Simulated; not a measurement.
**Geometry relaxation of Rh (part 1 of 2)**

- system: Rh (P6₃/mmc, 2 atoms in the cell)
- method: DFT, LDA, PAW with the program's default frozen-core files, scalar-relativistic, no spin polarisation

Its volume is 0.43 times that of the source entry. It belongs to a series of runs on one base structure; here: shape and atoms relaxed at 0.43 of the volume. Figures and captions count atoms from 1; the log counts them from 0 in places.

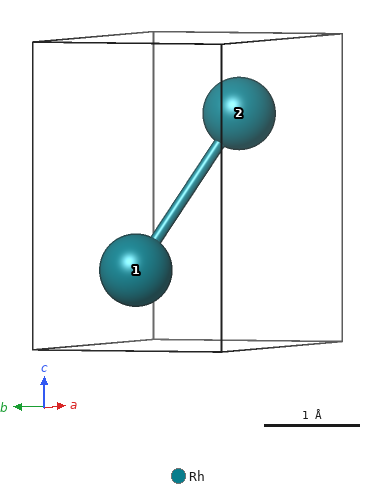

**Figure 1.** The input geometry (ball-and-stick view of the cell of the calculation, seen at an oblique angle; atoms are numbered from 1 in the order of the input). An atom can appear more than once, as a periodic image. Near neighbours in the periodic cell (some may lie outside the picture): Rh has 12 Rh at 2.00 to 2.01 Å.

## The input
```yaml
crystal:
  lattice:
    - [2.0149720534, 0.0, 0.0]
    - [-1.0074860267, 1.7450169862, 0.0]
    - [0.0, 0.0, 3.2480827724]
  atoms:
    - { symbol: Rh, position: [0.3333333333, 0.6666666667, 0.25] }
    - { symbol: Rh, position: [0.6666666667, 0.3333333333, 0.75] }
kpoints:
  mp_grid: { grid: [16, 16, 9] }
scf:
  occupations: { method: fermi_dirac, width: 0.08 }
hamiltonian:
  xc: lda
  pseudopotentials: { kind: paw }
output:
  forces: true
  stress: true
  write_density: true
  write_potential: true
  elf: true
  volumetric_format: npy
relax:
  f_tol: 0.005
  max_steps: 30
  cell: { stress_tol: 0.68, fix: [volume] }
```

Run as:
```bash
dft run input.yaml --threads 1 --pin off --max-ram 2048MiB --backend cpu --events-out ev --progress --plain --runs-dir out
```

## Log
```
Engine: dft, aarch64-unknown-linux-gnu
Pseudopotentials: kind: paw
Pseudopotential: Rh, paw, valence charge 17, recommended cutoff 420 eV (normal), Rh.paw
Functional definition: SPW92
  exchange = slater_x
  correlation = pw_c
Crystal: 2 atoms, lattice volume = 11.421 Å³
Basis set: ecut = 420 eV, 233 PW (Γ)
Bands: 21, of which v1, the nominal top of the filled ones, is band 17 counted from 1 (16 counted from 0)
Symmetry: 24 space group operations
Space group: P63/mmc (ITA 194), of the structure as read, at distance tolerance 2.3e-5 Å
k-points: 150 of 2304
Non-local potential: Rh, projectors of the file, l = 0: 3, l = 1: 2, l = 2: 2, l = 3: 1
PAW form: soft (Blöchl's): semilocal exchange-correlation on the pseudo side does not see the compensation charge
PAW frozen core: Rh, regenerated for the run's functional, and the local potential with it (the file was generated under x = pbe(κ = 0.804, μ = 0.2195149727645171), c = pbe(β = 0.06672455060314922))
PAW one-centre angular grid: Rh, 590 points (default); XC on 64 Gauss nodes
Initial density: superposition of atomic densities (neutral atoms: chi_scale 0, normalization atom), corrected by the library's trained network
Initial wavefunctions: pseudopotential atomic-orbital guess
Functional: x = slater, c = lda
SCF iter   1: F=—  HF=-12530.053895 eV  |F-HF|=—  |Δ(HF+E_count)|=         —  Δρ=8.61e-1  dr2=4.04e1  ethr=1.77e-3  ⟨swp⟩=6.2  Hψ=16320  notcnv=0
preconditioner: auto → none  [metal: Δε(μ)=0.017 eV  Ē_g=37.284 eV  σ=0.080 eV  W_gap=0.05  n_scr=2 (ndim 8)  ℏωp=60.2 eV  f_vac=0.000  D(μ)=0.80/eV (n_scr^D=2)  sad-step TF]
SCF iter   2: F=—  HF=-12520.326712 eV  |F-HF|=—  |Δ(HF+E_count)|=    9.73e0  Δρ=4.98e-1  dr2=1.31e1  ethr=1.77e-3  ⟨swp⟩=3.5  Hψ=9067  notcnv=0
SCF iter   3: F=—  HF=-12515.685923 eV  |F-HF|=—  |Δ(HF+E_count)|=    4.64e0  Δρ=3.14e-2  dr2=3.39e-2  ethr=1.77e-3  ⟨swp⟩=4.1  Hψ=8569  notcnv=0
SCF iter   4: F=—  HF=-12515.747998 eV  |F-HF|=—  |Δ(HF+E_count)|=   6.21e-2  Δρ=4.03e-3  dr2=7.52e-4  ethr=9.98e-5  ⟨swp⟩=2.0  Hψ=7460  notcnv=0  defer=4
SCF iter   5: F=—  HF=-12515.747778 eV  |F-HF|=—  |Δ(HF+E_count)|=   2.20e-4  Δρ=7.80e-4  dr2=3.41e-5  ethr=2.21e-6  ⟨swp⟩=2.0  Hψ=5240  notcnv=0  defer=4
SCF iter   6: F=—  HF=-12515.747769 eV  |F-HF|=—  |Δ(HF+E_count)|=   9.47e-6  Δρ=1.09e-4  dr2=6.13e-7  ethr=1.00e-7  ⟨swp⟩=2.0  Hψ=5143  notcnv=0  defer=4
SCF iter   7: F=-12515.747768 eV  HF=-12515.747768 eV  |F-HF|=1.93e-9  |Δ(HF+E_count)|=   1.92e-7  Δρ=8.65e-6  dr2=3.06e-9  ethr=2.94e-10  ⟨swp⟩=11.0  Hψ=23171  notcnv=0
SCF 1 converged in 7 iterations: F = -12515.747768 eV  dr2 = 3.06e-9
  greatest PAW one-centre occupation: 1.017 electrons in one spin orbital (limit 2), on the Rh atom at site 1 (counted from 0), in its partial waves of l = 1
relax step   1: F+E_penalty+E_count = -12515.74776846 eV  Δ(F+E_penalty+E_count) = +0.000e0 eV  max|allowed force component| = 1.480e-16 eV/Å  Δτ_max = 0.0000 Å  P = +1883.285 GPa  Ω = 11.421 Å³  fix = [volume]  reactions: volume +1883.285 GPa  (7 SCF iters, accepted)
Initial density: handed on by an earlier stage of this run
Initial wavefunctions: those handed on with the density
iter 1 solved again at ethr=1.36e-6 eV; its pass at ethr=3.10e-3 eV (dr2=4.63e-4 eV) is discarded
SCF iter   1: F=—  HF=-12515.767095 eV  |F-HF|=—  |Δ(HF+E_count)|=         —  Δρ=4.88e-3  dr2=4.77e-4  ethr=1.36e-6  ⟨swp⟩=2.7  Hψ=21125  notcnv=0
preconditioner: auto → none  [metal: Δε(μ)=0.006 eV  Ē_g=35.838 eV  σ=0.080 eV  W_gap=0.02  n_scr=2 (ndim 8)  ℏωp=60.2 eV  f_vac=0.000  D(μ)=0.96/eV (n_scr^D=10)]
SCF iter   2: F=—  HF=-12515.766929 eV  |F-HF|=—  |Δ(HF+E_count)|=   1.66e-4  Δρ=2.04e-3  dr2=6.40e-5  ethr=1.36e-6  ⟨swp⟩=1.7  Hψ=4501  notcnv=0
SCF iter   3: F=—  HF=-12515.766911 eV  |F-HF|=—  |Δ(HF+E_count)|=   1.88e-5  Δρ=2.27e-4  dr2=5.82e-7  ethr=1.88e-7  ⟨swp⟩=2.3  Hψ=5744  notcnv=0
iter 4 did not close the SCF: its close was put off for the readings that it lacked (scf_convergence_deferred on its scf_iter line)
SCF iter   4: F=-12515.766911 eV  HF=-12515.766911 eV  |F-HF|=2.47e-10  |Δ(HF+E_count)|=   1.16e-8  Δρ=9.64e-6  dr2=1.71e-9  ethr=1.71e-9  ⟨swp⟩=2.4  Hψ=5033  notcnv=0
iter 5 did not close the SCF: its close was put off for the readings that it lacked (scf_convergence_deferred on its scf_iter line)
SCF iter   5: F=-12515.766911 eV  HF=-12515.766911 eV  |F-HF|=5.64e-11  |Δ(HF+E_count)|=  6.93e-10  Δρ=1.60e-6  dr2=1.15e-10  ethr=5.02e-12  ⟨swp⟩=2.8  Hψ=6231  notcnv=0
SCF iter   6: F=-12515.766911 eV  HF=-12515.766911 eV  |F-HF|=1.82e-12  |Δ(HF+E_count)|=  2.36e-11  Δρ=3.38e-7  dr2=4.91e-12  ethr=1.00e-12  ⟨swp⟩=5.8  Hψ=18265  notcnv=0
SCF 2 converged in 6 iterations: F = -12515.766911 eV  dr2 = 4.91e-12
  greatest PAW one-centre occupation: 1.016 electrons in one spin orbital (limit 2), on the Rh atom at site 1 (counted from 0), in its partial waves of l = 1
relax step   2: F+E_penalty+E_count = -12515.76691055 eV  Δ(F+E_penalty+E_count) = -1.914e-2 eV  max|allowed force component| = 5.551e-17 eV/Å  Δτ_max = 0.0000 Å  P = +1881.534 GPa  Ω = 11.421 Å³  energy of the carried Pulay correction = +8.380e-5 eV  fix = [volume]  reactions: volume +1881.534 GPa  (6 SCF iters, dr2 threshold 2.00e-7 eV, accepted)
iter 1 solved again at ethr=1.23e-7 eV; its pass at ethr=3.10e-3 eV (dr2=4.17e-5 eV) is discarded
SCF iter   1: F=—  HF=-12515.770532 eV  |F-HF|=—  |Δ(HF+E_count)|=         —  Δρ=1.40e-3  dr2=4.04e-5  ethr=1.23e-7  ⟨swp⟩=3.1  Hψ=18690  notcnv=0
preconditioner: auto → none  [metal: Δε(μ)=0.004 eV  Ē_g=35.840 eV  σ=0.080 eV  W_gap=0.01  n_scr=2 (ndim 8)  ℏωp=60.2 eV  f_vac=0.000  D(μ)=0.94/eV (n_scr^D=10)]
SCF iter   2: F=—  HF=-12515.770519 eV  |F-HF|=—  |Δ(HF+E_count)|=   1.39e-5  Δρ=5.92e-4  dr2=5.52e-6  ethr=1.19e-7  ⟨swp⟩=1.5  Hψ=4130  notcnv=0
iter 3 did not close the SCF: its close was put off for the readings that it lacked (scf_convergence_deferred on its scf_iter line)
SCF iter   3: F=-12515.770517 eV  HF=-12515.770517 eV  |F-HF|=2.19e-9  |Δ(HF+E_count)|=   1.67e-6  Δρ=6.43e-5  dr2=4.99e-8  ethr=1.62e-8  ⟨swp⟩=2.2  Hψ=5693  notcnv=0
iter 4 did not close the SCF: its close was put off for the readings that it lacked (scf_convergence_deferred on its scf_iter line)
SCF iter   4: F=-12515.770517 eV  HF=-12515.770517 eV  |F-HF|=5.46e-10  |Δ(HF+E_count)|=  1.46e-11  Δρ=5.06e-6  dr2=8.76e-10  ethr=1.47e-10  ⟨swp⟩=2.7  Hψ=5720  notcnv=0
iter 5 did not close the SCF: its close was put off for the readings that it lacked (scf_convergence_deferred on its scf_iter line)
SCF iter   5: F=-12515.770517 eV  HF=-12515.770517 eV  |F-HF|=5.46e-12  |Δ(HF+E_count)|=  2.51e-10  Δρ=1.04e-6  dr2=2.36e-11  ethr=2.58e-12  ⟨swp⟩=2.1  Hψ=5564  notcnv=0
SCF iter   6: F=-12515.770517 eV  HF=-12515.770517 eV  |F-HF|=0.00e0  |Δ(HF+E_count)|=  7.28e-12  Δρ=1.43e-7  dr2=5.48e-13  ethr=1.00e-12  ⟨swp⟩=6.0  Hψ=15580  notcnv=0
SCF 3 converged in 6 iterations: F = -12515.770517 eV  dr2 = 5.48e-13
relax step   3: F+E_penalty+E_count = -12515.77051688 eV  Δ(F+E_penalty+E_count) = -3.606e-3 eV  max|allowed force component| = 3.701e-17 eV/Å  Δτ_max = 0.0000 Å  P = +1882.019 GPa  Ω = 11.421 Å³  energy of the carried Pulay correction = +5.968e-5 eV  fix = [volume]  reactions: volume +1882.019 GPa  (6 SCF iters, dr2 threshold 2.00e-7 eV, accepted)
Initial wavefunctions: pseudopotential atomic-orbital guess (no wavefunctions were taken with the density)
iter 1 solved again at ethr=1.50e-8 eV; its pass at ethr=3.10e-3 eV (dr2=5.11e-6 eV) is discarded
SCF iter   1: F=—  HF=-12515.770456 eV  |F-HF|=—  |Δ(HF+E_count)|=         —  Δρ=8.13e-5  dr2=9.54e-8  ethr=1.50e-8  ⟨swp⟩=4.7  Hψ=26007  notcnv=0
preconditioner: auto → none  [metal: Δε(μ)=0.006 eV  Ē_g=35.840 eV  σ=0.080 eV  W_gap=0.02  n_scr=2 (ndim 8)  ℏωp=60.2 eV  f_vac=0.000  D(μ)=0.94/eV (n_scr^D=10)]
SCF iter   2: F=—  HF=-12515.770455 eV  |F-HF|=—  |Δ(HF+E_count)|=   1.10e-6  Δρ=3.94e-5  dr2=1.86e-8  ethr=2.81e-10  ⟨swp⟩=2.4  Hψ=4580  notcnv=0
iter 3 did not close the SCF: its close was put off for the readings that it lacked (scf_convergence_deferred on its scf_iter line)
SCF iter   3: F=-12515.770455 eV  HF=-12515.770455 eV  |F-HF|=7.46e-11  |Δ(HF+E_count)|=   5.07e-9  Δρ=3.98e-6  dr2=1.65e-10  ethr=5.46e-11  ⟨swp⟩=1.2  Hψ=3462  notcnv=0
iter 4 did not close the SCF: its close was put off for the readings that it lacked (scf_convergence_deferred on its scf_iter line)
SCF iter   4: F=-12515.770455 eV  HF=-12515.770455 eV  |F-HF|=0.00e0  |Δ(HF+E_count)|=  9.46e-11  Δρ=2.55e-7  dr2=1.24e-12  ethr=1.00e-12  ⟨swp⟩=2.2  Hψ=4392  notcnv=0
iter 5 did not close the SCF: its close was put off for the readings that it lacked (scf_convergence_deferred on its scf_iter line)
SCF iter   5: F=-12515.770455 eV  HF=-12515.770455 eV  |F-HF|=3.64e-12  |Δ(HF+E_count)|=    0.00e0  Δρ=3.97e-8  dr2=5.76e-14  ethr=1.00e-12  ⟨swp⟩=1.0  Hψ=3150  notcnv=0
iter 6 did not close the SCF: its close was put off for the readings that it lacked (scf_convergence_deferred on its scf_iter line)
SCF iter   6: F=-12515.770455 eV  HF=-12515.770455 eV  |F-HF|=0.00e0  |Δ(HF+E_count)|=    0.00e0  Δρ=8.03e-9  dr2=2.46e-15  ethr=1.00e-12  ⟨swp⟩=1.0  Hψ=3150  notcnv=0
SCF iter   7: F=-12515.770455 eV  HF=-12515.770455 eV  |F-HF|=0.00e0  |Δ(HF+E_count)|=    0.00e0  Δρ=1.86e-9  dr2=1.65e-16  ethr=1.00e-12  ⟨swp⟩=4.6  Hψ=12146  notcnv=0
SCF 4 converged in 7 iterations: F = -12515.770455 eV  dr2 = 1.65e-16
relax step   4: F+E_penalty+E_count = -12515.77045454 eV  Δ(F+E_penalty+E_count) = +6.234e-5 eV  max|allowed force component| = 7.401e-17 eV/Å  Δτ_max = 0.0000 Å  P = +1882.026 GPa  Ω = 11.421 Å³  fix = [volume]  reactions: volume +1882.026 GPa  stress off target by 1.97e-1 GPa on what of the cell is left free  SCF on the basis re-selected at this cell (its energy is not comparable with the rows above)  (7 SCF iters)
```

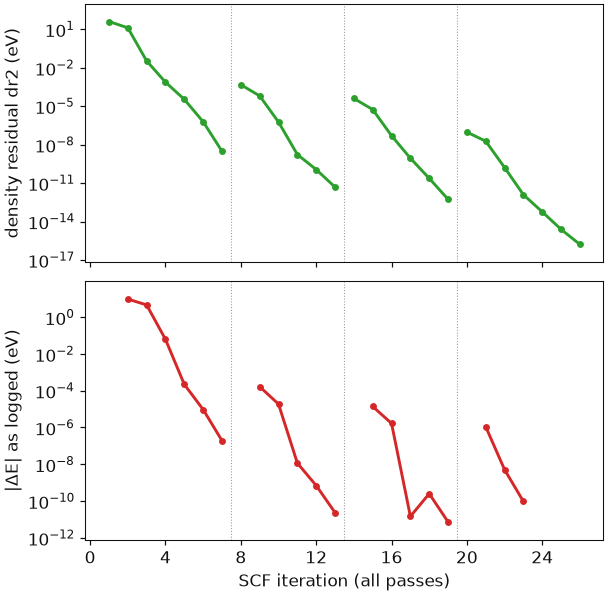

**Figure 2.** Convergence of the self-consistent field: density residual dr2 and size of the energy change against the SCF iteration. The dotted lines part the SCF passes of the relaxation: geometry steps, rejected trials and re-solves on a re-selected basis. The passes take 7, 6, 6 and 7 iterations.

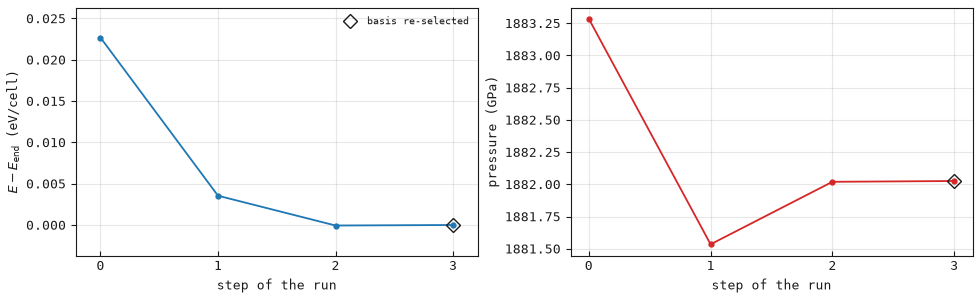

**Figure 3.** Progress of the relaxation, step by step (the first geometry is step 0 here and step 1 in the log).

The run behind this (2 atoms in its input) needed 12 s on one thread of Arm Neoverse V1, with a peak memory of 0.31 GiB. The host was shared, so the time is rough. The program was a development build.
